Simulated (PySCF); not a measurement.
Spin–spin coupling calculation of C$_{5}$H$_{9}$NOSi

System: C$_{5}$H$_{9}$NOSi, SMILES N#C[SiH]1CCOCC1.
Method: HCTH407/3-21G indirect spin-spin coupling, non-relativistic, gas phase (PySCF 2.14.0).

The geometry comes from this level: GFN2-xTB. Figures and captions count atoms from 1; the log counts them from 0 in places.

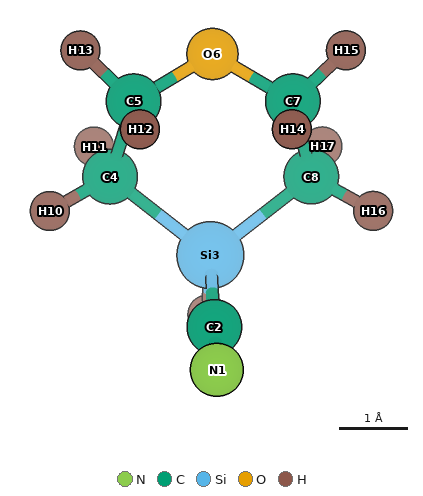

Fig. 1: The structure (ball-and-stick view, seen at a tilt; atoms are numbered from 1 in the order of the input). Bond lengths as drawn: C–C 1.53 Å, C–H 1.09 to 1.10 Å, C–N 1.15 Å, C–O 1.41 Å, C–Si 1.87 to 1.90 Å and H–Si 1.46 Å.

### The input
```
{"job": {"kind": "j", "xc": "HCTH407", "basis": "3-21G"}, "charge": 0, "multiplicity": 1}
N      2.290397    -1.922331     1.668015
C      1.823564    -1.420654     0.749688
Si     1.036781    -0.587485    -0.733203
C     -0.778123    -1.152609    -0.798055
C     -1.580576    -0.408263     0.275451
O     -1.468758     0.993065     0.194902
C     -0.236326     1.509502     0.638900
C      0.919948     1.269457    -0.338790
H      1.832233    -0.920966    -1.915314
H     -0.893281    -2.224660    -0.641772
H     -1.204323    -0.919319    -1.774488
H     -1.267235    -0.750455     1.274492
H     -2.648745    -0.614102     0.159986
H      0.015559     1.079823     1.621431
H     -0.408068     2.582489     0.765277
H      1.835850     1.667606     0.096654
H      0.724105     1.830932    -1.253084
```

The first line tells a small driver script what to run in PySCF; the rest is the geometry in Å.

Run as:
```bash
OMP_NUM_THREADS=1 python <driver script> task.json out
```

### What the program printed
```
coarse grid: 14784 points
cycle   1  E = -611.8865617186  dE =  4.876e-01  |g| = 7.196e-01  |ddm| = 4.126e+00
cycle   2  E = -611.5349818459  dE =  3.516e-01  |g| = 1.440e+00  |ddm| = 2.808e+00
cycle   3  E = -611.9725568797  dE = -4.376e-01  |g| = 3.842e-01  |ddm| = 2.087e+00
cycle   4  E = -612.0035366941  dE = -3.098e-02  |g| = 1.133e-01  |ddm| = 3.371e-01
cycle   5  E = -612.0060205020  dE = -2.484e-03  |g| = 4.475e-02  |ddm| = 1.478e-01
cycle   6  E = -612.0064423988  dE = -4.219e-04  |g| = 8.587e-03  |ddm| = 5.442e-02
cycle   7  E = -612.0064641826  dE = -2.178e-05  |g| = 1.911e-03  |ddm| = 1.496e-02
cycle   8  E = -612.0064652266  dE = -1.044e-06  |g| = 2.914e-04  |ddm| = 3.129e-03
final grid: 138520 points
cycle   9  E = -612.0687238647  dE = -3.935e-05  |g| = 1.147e-02  |ddm| = 3.683e-02
cycle  10  E = -612.0686625515  dE =  6.131e-05  |g| = 2.079e-02  |ddm| = 3.267e-02
cycle  11  E = -612.0687487852  dE = -8.623e-05  |g| = 3.331e-03  |ddm| = 2.326e-02
cycle  12  E = -612.0687509963  dE = -2.211e-06  |g| = 1.148e-03  |ddm| = 3.030e-03
cycle  13  E = -612.0687512812  dE = -2.849e-07  |g| = 2.295e-04  |ddm| = 1.155e-03
cycle  14  E = -612.0687512948  dE = -1.362e-08  |g| = 4.330e-05  |ddm| = 3.776e-04
cycle  15  E = -612.0687512954  dE = -5.489e-10  |g| = 9.953e-06  |ddm| = 7.492e-05
```

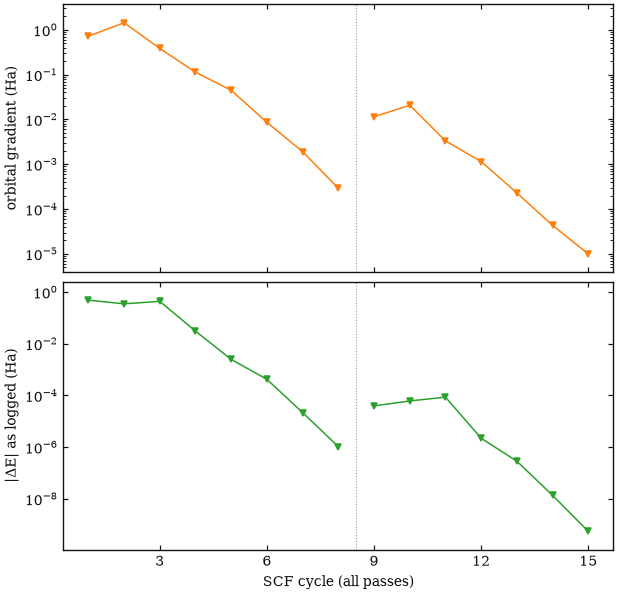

Fig. 2: Convergence of the self-consistent field: orbital gradient and size of the energy change against the SCF cycle. The dotted line marks the change from a coarse to the final integration grid. The first 8 cycles use a coarse grid, the final grid takes over at cycle 9, and the field converges after 15 cycles in all.

```
converged SCF energy = -612.0687512954

Indirect spin-spin couplings (Hz)
  i      j    bonds     total        FC       PSO       DSO        SD
  0 N    1 C    1     -7.087    -5.970     2.068    -0.029    -3.155
  0 N    2 Si   2     -3.895    -4.294     0.111    -0.029     0.317
  0 N    3 C    3     -0.459    -0.501     0.036     0.017    -0.011
  0 N    7 C    3     -0.459    -0.502     0.036     0.017    -0.011
  0 N    8 H    3     -0.888    -0.998    -0.040     0.130     0.019
  1 C    2 Si   1    -49.165   -49.750     1.232    -0.139    -0.508
  1 C    3 C    2      0.001     0.001    -0.037     0.036         -
  1 C    4 C    3      0.112     0.091    -0.015     0.036         -
  1 C    6 C    3      0.113     0.091    -0.014     0.036         -
  1 C    7 C    2      0.006     0.007    -0.037     0.036         -
  1 C    8 H    2     -1.074    -0.982    -0.062    -0.031         -
  1 C    9 H    3      1.342     1.209    -0.061     0.195         -
  1 C   10 H    3      4.925     5.131     0.079    -0.286         -
  1 C   12 H    4     -0.608    -0.499     0.072    -0.181         -
  1 C   14 H    4     -0.610    -0.501     0.072    -0.181         -
  1 C   15 H    3      1.340     1.206    -0.061     0.195         -
  1 C   16 H    3      4.928     5.135     0.079    -0.286         -
  2 Si   3 C    1    -44.965   -45.159     1.273    -0.120    -0.959
  2 Si   4 C    2      3.286     3.231     0.012    -0.030     0.074
  2 Si   5 O    3      2.281     2.432    -0.162     0.007     0.005
  2 Si   6 C    2      3.287     3.232     0.012    -0.030     0.074
  2 Si   7 C    1    -44.954   -45.148     1.273    -0.120    -0.959
  2 Si   8 H    1   -146.328  -146.886     1.336    -0.399    -0.378
  2 Si   9 H    2      7.103     6.967     0.218     0.043    -0.125
  2 Si  10 H    2      3.963     3.892     0.168     0.011    -0.109
  2 Si  11 H    3     -1.438    -1.367    -0.069    -0.062     0.059
  2 Si  12 H    3     -7.351    -7.470    -0.139     0.261    -0.003
  2 Si  13 H    3     -1.437    -1.366    -0.069    -0.062     0.059
  2 Si  14 H    3     -7.353    -7.471    -0.139     0.261    -0.003
  2 Si  15 H    2      7.116     6.980     0.218     0.043    -0.125
  2 Si  16 H    2      3.977     3.906     0.168     0.011    -0.109
  3 C    4 C    1     24.234    24.275    -0.306     0.265         -
  3 C    5 O    2     -1.456    -1.470     0.034    -0.019         -
  3 C    6 C    3      0.611     0.620    -0.014     0.006         -
  3 C    7 C    2     -1.309    -1.368     0.043     0.016         -
  3 C    8 H    2     -0.587    -0.411     0.007    -0.183         -
  3 C    9 H    1     92.721    90.497     1.197     1.027         -
  3 C   10 H    1     94.143    91.903     1.186     1.054         -
  3 C   11 H    2      0.689     0.626     0.026     0.037         -
  3 C   12 H    2     -1.979    -2.002     0.065    -0.042         -
  3 C   13 H    4      0.613     0.630     0.054    -0.071         -
  3 C   14 H    4     -1.174    -0.953     0.140    -0.362         -
  3 C   15 H    3      1.584     1.826     0.117    -0.359         -
  3 C   16 H    3     -0.141    -0.152     0.048    -0.038         -
  4 C    5 O    1     23.562    23.603     0.123    -0.164         -
  4 C    6 C    2     -2.313    -2.058    -0.256     0.001         -
  4 C    7 C    3      0.611     0.620    -0.014     0.006         -
  4 C    8 H    3      1.918     2.214     0.069    -0.365         -
  4 C    9 H    2     -2.023    -2.188     0.117     0.048         -
  4 C   10 H    2     -4.656    -4.697    -0.012     0.053         -
  4 C   11 H    1    101.000    99.525     0.273     1.202         -
  4 C   12 H    1    108.487   107.119     0.240     1.128         -
  4 C   13 H    3      3.083     2.979    -0.063     0.167         -
  4 C   14 H    3      6.736     7.146     0.121    -0.532         -
  4 C   15 H    4     -0.501    -0.287     0.104    -0.318         -
  4 C   16 H    4     -0.183    -0.066     0.070    -0.187         -
  5 O    6 C    1     23.559    23.601     0.123    -0.164         -
  5 O    7 C    2     -1.463    -1.478     0.034    -0.019         -
  5 O    8 H    4     -0.731    -0.897    -0.003     0.169         -
  5 O    9 H    3     -2.276    -2.522     0.034     0.211         -
  5 O   10 H    3     -0.149     0.011    -0.118    -0.042         -
  5 O   11 H    2     -1.722    -1.479    -0.266     0.023         -
  5 O   12 H    2    -10.977   -10.582    -0.385    -0.011         -
  5 O   13 H    2     -1.724    -1.481    -0.266     0.023         -
  5 O   14 H    2    -10.949   -10.554    -0.385    -0.011         -
  5 O   15 H    3     -2.277    -2.522     0.034     0.211         -
  5 O   16 H    3     -0.149     0.011    -0.118    -0.042         -
  6 C    7 C    1     24.241    24.282    -0.306     0.265         -
  6 C    8 H    3      1.919     2.215     0.069    -0.365         -
  6 C    9 H    4     -0.501    -0.287     0.104    -0.318         -
  6 C   10 H    4     -0.184    -0.067     0.070    -0.187         -
  6 C   11 H    3      3.088     2.984    -0.063     0.167         -
  6 C   12 H    3      6.743     7.153     0.121    -0.531         -
  6 C   13 H    1    101.075    99.601     0.273     1.202         -
  6 C   14 H    1    108.466   107.098     0.240     1.128         -
  6 C   15 H    2     -2.032    -2.197     0.117     0.048         -
  6 C   16 H    2     -4.659    -4.700    -0.012     0.053         -
  7 C    8 H    2     -0.584    -0.407     0.007    -0.183         -
  7 C    9 H    3      1.580     1.823     0.117    -0.359         -
  7 C   10 H    3     -0.145    -0.156     0.048    -0.037         -
  7 C   11 H    4      0.608     0.625     0.054    -0.071         -
  7 C   12 H    4     -1.179    -0.958     0.140    -0.362         -
  7 C   13 H    2      0.673     0.611     0.026     0.037         -
  7 C   14 H    2     -1.988    -2.012     0.065    -0.042         -
  7 C   15 H    1     92.703    90.478     1.197     1.027         -
  7 C   16 H    1     94.106    91.866     1.186     1.054         -
  8 H    9 H    3     -0.459     0.145     0.131    -0.735         -
  8 H   10 H    3      0.991     1.103    -0.063    -0.048         -
  8 H   11 H    4     -1.585    -0.326     0.315    -1.574         -
  8 H   12 H    4      0.379     1.369     0.450    -1.439         -
  8 H   13 H    4     -1.589    -0.330     0.315    -1.574         -
  8 H   14 H    4      0.379     1.368     0.450    -1.439         -
  8 H   15 H    3     -0.457     0.146     0.131    -0.735         -
  8 H   16 H    3      0.994     1.106    -0.064    -0.048         -
  9 H   10 H    2    -14.178   -13.501     0.995    -1.672         -
  9 H   11 H    3      1.562     1.359    -0.090     0.293         -
  9 H   12 H    3      1.150     1.244     0.107    -0.201         -
  9 H   13 H    5     -0.531    -0.029     0.323    -0.825         -
  9 H   14 H    5     -0.230     0.810     0.647    -1.687         -
  9 H   15 H    4     -0.467     0.618     0.534    -1.618         -
  9 H   16 H    4     -1.334    -0.383     0.503    -1.453         -
 10 H   11 H    3      6.873     8.332     0.949    -2.408         -
 10 H   12 H    3      4.489     4.403    -0.081     0.168         -
 10 H   13 H    5     -0.884    -0.013     0.561    -1.432         -
 10 H   14 H    5     -0.626     0.153     0.447    -1.225         -
 10 H   15 H    4     -1.335    -0.384     0.503    -1.454         -
 10 H   16 H    4      0.297     0.069    -0.194     0.422         -
 11 H   12 H    2    -12.308   -11.517     0.768    -1.560         -
 11 H   13 H    4      1.140    -0.327    -1.055     2.522         -
 11 H   14 H    4     -1.451    -0.527     0.510    -1.434         -
 11 H   15 H    5     -0.531    -0.030     0.322    -0.824         -
 11 H   16 H    5     -0.884    -0.013     0.561    -1.432         -
 12 H   13 H    4     -1.449    -0.525     0.510    -1.433         -
 12 H   14 H    4     -1.680    -0.477     0.626    -1.829         -
 12 H   15 H    5     -0.231     0.809     0.647    -1.687         -
 12 H   16 H    5     -0.626     0.153     0.447    -1.226         -
 13 H   14 H    2    -12.291   -11.498     0.769    -1.562         -
 13 H   15 H    3      1.563     1.359    -0.090     0.294         -
 13 H   16 H    3      6.867     8.326     0.949    -2.408         -
 14 H   15 H    3      1.147     1.243     0.107    -0.202         -
 14 H   16 H    3      4.483     4.396    -0.082     0.169         -
 15 H   16 H    2    -14.206   -13.529     0.996    -1.674         -
```

### Results in brief

| quantity | value |
| --- | --- |
| outcome | converged |
| total energy | −612.068751 hartree |
| HOMO | −5.81 eV |
| LUMO | −0.74 eV |
| dipole moment | 2.67 D |
| hardware | 1 CPU thread, shared host |
| wall time | 23 s |
| peak memory | 0.46 GiB |

Settings chosen away from the usual ones: HCTH407/3-21G.

Hardware used: one thread of Intel Xeon Platinum 8259CL. The machine was shared with other jobs.
